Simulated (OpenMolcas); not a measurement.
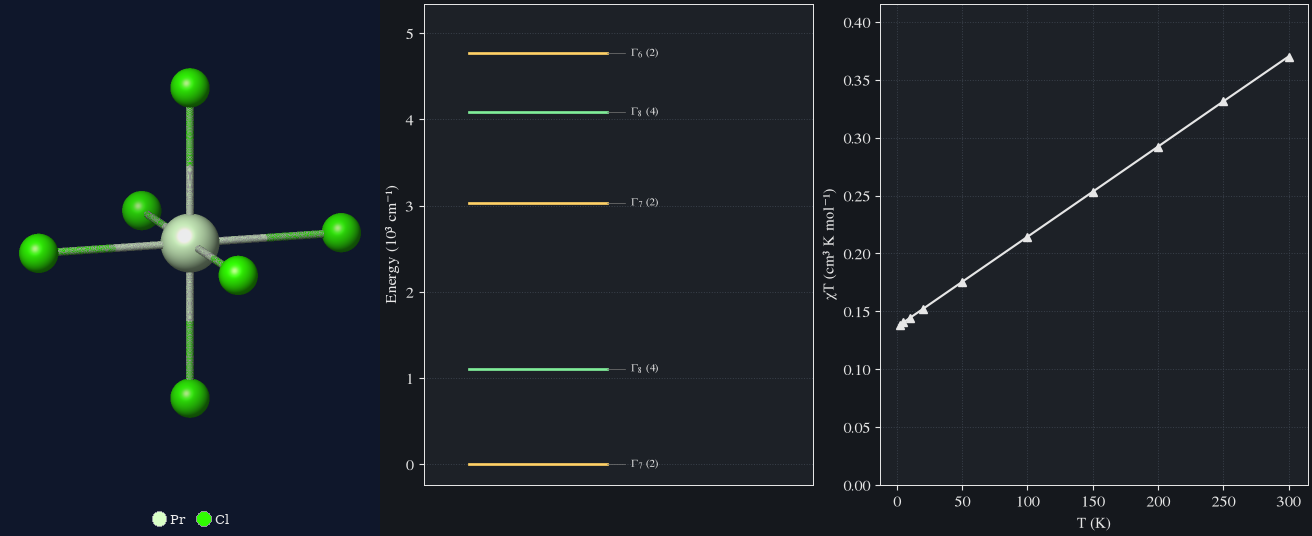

Pr⁴⁺ (4f) as a dopant in Cs₂ZrCl₆, a cluster with its 6 nearest Cl⁻ at 2.610 Å (octahedron) embedded in model potentials and point charges; the geometry was set, not optimised, and its levels and susceptibility. Labels give the representation in O, Td, D4 or D3 as the site allows (double group for half-integer spin) where it could be assigned and, in brackets, the degeneracy; spin-free states, where drawn, share the zero of the spin-orbit levels. The calculation used state-averaged CASSCF, active space 1 electron in the shell 4f, basis ANO-RCC-VDZP on all atoms, DKH2 scalar Hamiltonian, spin-orbit coupling by RASSI with atomic mean-field integrals (OpenMolcas). Powder susceptibility by Van Vleck's formula.

What does the figure show?

Answer. The ground level is Γ₇, a Kramers doublet, 100 % from states of spin multiplicity 2, effective J = 2.55, with |mJ| = 3/2 the largest share (82 %). Its principal g values are 1.21, 1.21 and 1.21, isotropic. The next level lies at 1,110 cm⁻¹ (Γ₈). The lowest J multiplet spreads over 1,110 cm⁻¹. χT is 0.138 cm³ K mol⁻¹ at 2 K and 0.370 at 300 K, an effective moment of 1.72 μB. The active orbitals hold 97 to 100 % metal character (Löwdin), and the Mulliken charge of the metal is +2.03.

Note: covalent bonds, ligand orbitals missing from the active space; the geometry is set by hand, with no relaxation and no charge compensation.

Run time: the OpenMolcas run behind this (15 atoms in its input) needed 25 s on one thread of Intel Xeon Platinum 8259CL (Skylake/Cascade Lake). Command: `OMP_NUM_THREADS=1 MOLCAS_MEM=2457 MOLCAS_PROJECT=a pymolcas a.inp > a.log`. The host was shared with other jobs.
